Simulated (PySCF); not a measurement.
## Run report: C6H10ClF, NMR shielding calculation

C6H10ClF, computed with GIAO PBE0/pcSseg-1 NMR shielding, non-relativistic, IEF-PCM benzene (PySCF 2.14.0).

The geometry comes from this level: GFN2-xTB. Figures and captions count atoms from 1; the log counts them from 0 in places.

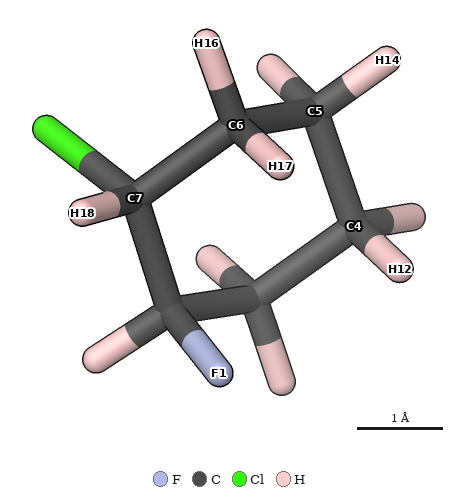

*The structure as given in the input (stick view, seen at a tilt; atoms are numbered from 1 in the order of the input).*

Key numbers

```csv
quantity,value
outcome,converged
total energy,−794.135450 hartree
HOMO,−8.35 eV
LUMO,0.83 eV
dipole moment,1.01 D
"isotropic shielding, F",381.1 ppm
"isotropic shielding, C",93.8 to 164.4 ppm
"isotropic shielding, Cl",829.3 ppm
"isotropic shielding, H",26.7 to 30.2 ppm
hardware,"1 CPU thread, shared host"
wall time,29 s
peak memory,1 GiB
```

Input file
```
{"job": {"kind": "nmr", "xc": "PBE0", "basis": "pcSseg-1", "solvent": "benzene", "pop": false}, "charge": 0, "multiplicity": 1}
F     -1.755907    -0.751503    -1.174027
C     -1.360771    -0.513724     0.131796
C     -1.063253     0.969573     0.312866
C      0.154608     1.387554    -0.507255
C      1.367806     0.550258    -0.115818
C      1.082797    -0.928441    -0.361656
C     -0.143105    -1.395794     0.409708
Cl     0.168722    -1.367731     2.168399
H     -2.207256    -0.824051     0.758281
H     -0.883804     1.151037     1.373349
H     -1.941036     1.540905     0.006839
H     -0.061446     1.243440    -1.567916
H      0.357922     2.446646    -0.342748
H      2.237727     0.853452    -0.700144
H      1.597489     0.706004     0.940059
H      1.943490    -1.537511    -0.080578
H      0.879711    -1.090062    -1.423298
H     -0.382453    -2.433735     0.160489
```

The first line tells a small driver script what to run in PySCF; the rest is the geometry in Å.

Launch command:
```bash
OMP_NUM_THREADS=1 python <driver script> task.json out
```

Output
```
coarse grid: 15432 points
cycle   1  E = -794.0192046665  dE =  9.479e-01  |g| = 5.444e-01  |ddm| = 3.697e+00
cycle   2  E = -793.9894015518  dE =  2.980e-02  |g| = 7.134e-01  |ddm| = 9.267e-01
cycle   3  E = -794.0785560845  dE = -8.915e-02  |g| = 6.523e-02  |ddm| = 5.363e-01
cycle   4  E = -794.0791679297  dE = -6.118e-04  |g| = 3.323e-02  |ddm| = 7.427e-02
cycle   5  E = -794.0793921452  dE = -2.242e-04  |g| = 5.949e-03  |ddm| = 3.186e-02
cycle   6  E = -794.0793996392  dE = -7.494e-06  |g| = 1.555e-03  |ddm| = 7.804e-03
final grid: 144320 points
cycle   7  E = -794.1354268454  dE = -6.043e-05  |g| = 9.897e-03  |ddm| = 3.534e-02
cycle   8  E = -794.1354086567  dE =  1.819e-05  |g| = 1.348e-02  |ddm| = 2.014e-02
cycle   9  E = -794.1354502093  dE = -4.155e-05  |g| = 1.173e-03  |ddm| = 1.181e-02
cycle  10  E = -794.1354504157  dE = -2.064e-07  |g| = 3.850e-04  |ddm| = 1.260e-03
cycle  11  E = -794.1354504430  dE = -2.730e-08  |g| = 6.257e-05  |ddm| = 3.104e-04
cycle  12  E = -794.1354504437  dE = -7.421e-10  |g| = 1.809e-05  |ddm| = 7.852e-05
```

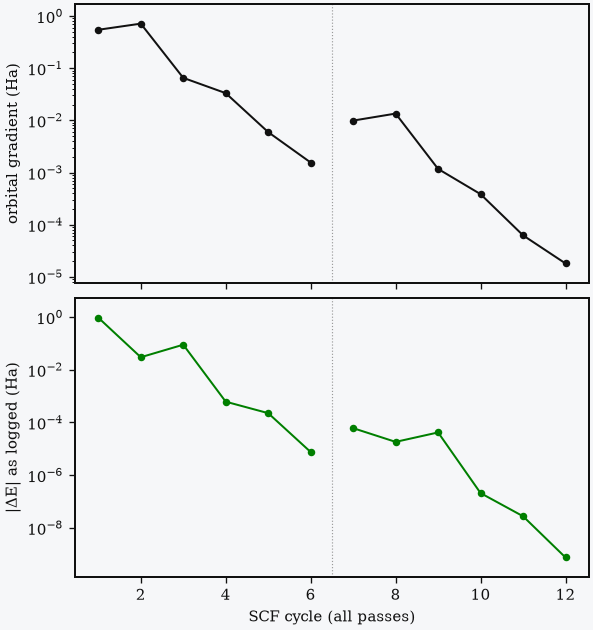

*Convergence of the self-consistent field: orbital gradient and size of the energy change against the SCF cycle. The dotted line marks the change from a coarse to the final integration grid.*

The first 6 cycles use a coarse grid, the final grid takes over at cycle 7, and the field converges after 12 cycles in all.

```
converged SCF energy = -794.1354504437

GIAO shielding tensors (ppm)
atom      isotropic    diamagn.    paramagn.     s11        s22        s33       span
  0 F      381.122     475.341     -94.219    327.228    386.025    430.114    102.886
  1 C       93.762     241.232    -147.470     58.455     73.839    148.992     90.537
  2 C      158.051     247.189     -89.138    151.233    158.813    164.106     12.873
  3 C      163.598     246.040     -82.442    155.733    160.919    174.142     18.409
  4 C      164.411     246.061     -81.650    157.092    163.645    172.495     15.403
  5 C      154.423     246.114     -91.690    148.760    151.565    162.945     14.185
  6 C      124.577     247.937    -123.360     95.636    117.957    160.138     64.502
  7 Cl     829.267    1147.220    -317.953    634.816    796.264   1056.721    421.905
  8 H       26.747      29.116      -2.369     22.775     27.578     29.890      7.115
  9 H       29.660      29.502       0.158     25.675     29.332     33.975      8.300
 10 H       29.796      28.785       1.011     25.119     27.310     36.958     11.839
 11 H       30.043      29.916       0.127     26.401     28.099     35.629      9.228
 12 H       30.164      28.891       1.273     24.921     27.679     37.892     12.971
 13 H       30.226      28.960       1.266     24.924     27.701     38.052     13.128
 14 H       29.830      29.488       0.342     25.707     29.670     34.113      8.406
 15 H       29.805      29.253       0.552     24.984     27.877     36.554     11.570
 16 H       29.580      29.900      -0.320     26.236     27.087     35.418      9.182
 17 H       27.342      29.692      -2.351     22.144     26.833     33.048     10.905
```

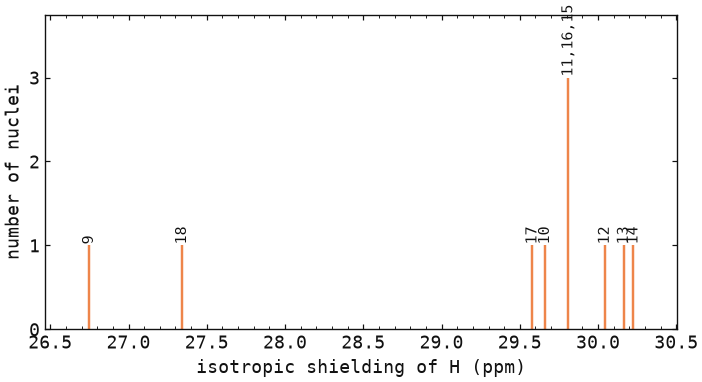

*Isotropic shieldings of the hydrogen nuclei in this fixed geometry, labelled by atom number; shielding grows to the right, so chemical shift grows to the left.*

The least shielded is H9 (26.7 ppm), the most shielded H14 (30.2 ppm).

Hardware: one thread of Intel Xeon at 2.6 GHz. The machine was shared with other jobs.
